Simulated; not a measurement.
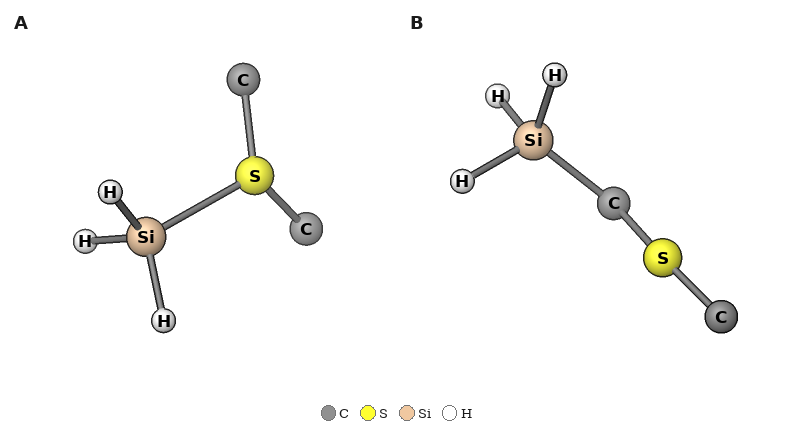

2 stationary structures of one formula. The species has charge −1 and is a spin singlet. Geometries: PBE0-D4/def2-TZVPD. Electronic energies: PBE-D4/def2-TZVPPD, without zero-point energy. No frequency run is at hand to confirm each as a minimum. Each is one conformer, not always the lowest.

Question: Which structure is the most stable?

Answer: B is lowest (Cs); A lies 341.8 kJ/mol above it (Cs).

Timing: of two timed runs behind this (PBE-D4/def2-TZVPPD), the shorter needed 3.1 s of wall time and the longer 6 s, on 2 threads of Arm Neoverse V2. Shared hosts; development build.
